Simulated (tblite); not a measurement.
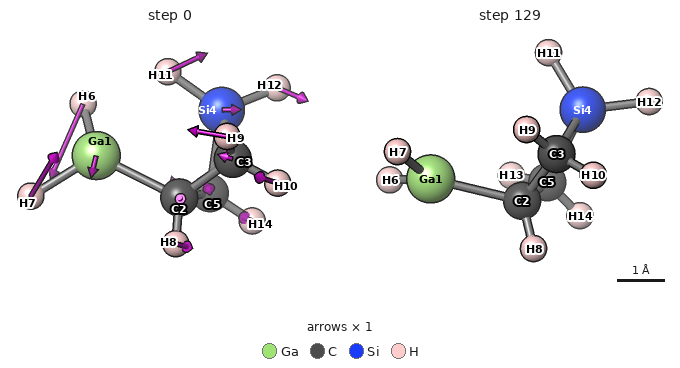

The structure of C3H9GaSi before (left) and after (right) a relaxation, at one scale. The purple arrows give the displacements, at their true length.

A ball-and-stick model, seen at a tilt.

Theory: GFN2-xTB geometry optimisation, gas phase in tblite. 

### Describe what moved and what it gained.

The atom that moves furthest after the best rigid fit is H6 (1.81 Å). By element the largest moves are H 1.81 Å, Ga 0.52 Å, Si 0.46 Å, C 0.43 Å. Some distances before and after: Ga1–Si4 2.979 → 3.690 Å, C3–C5 2.059 → 2.382 Å, Ga1–H6 1.675 → 1.597 Å, C3–Si4 1.840 → 1.908 Å. Among the angles between lasting bonds that change: C3–C2–C5 85.3° → 100.5°, Ga1–C2–C3 118.7° → 107.9°, H6–Ga1–H7 104.8° → 115.2°. Among other motions, torsion angles change about C2–C3 by about 40°, Si4–C5 by about 30°, C2–C5 by about 25°. After 129 geometry steps the energy has fallen by 1.362 eV.

The GFN2-xTB geometry optimisation behind this (14 atoms in its input) took 0.66 s of wall time on one thread of Arm Neoverse V2, with a peak memory of 0.18 GiB. The host was shared with other jobs, which can slow a run.
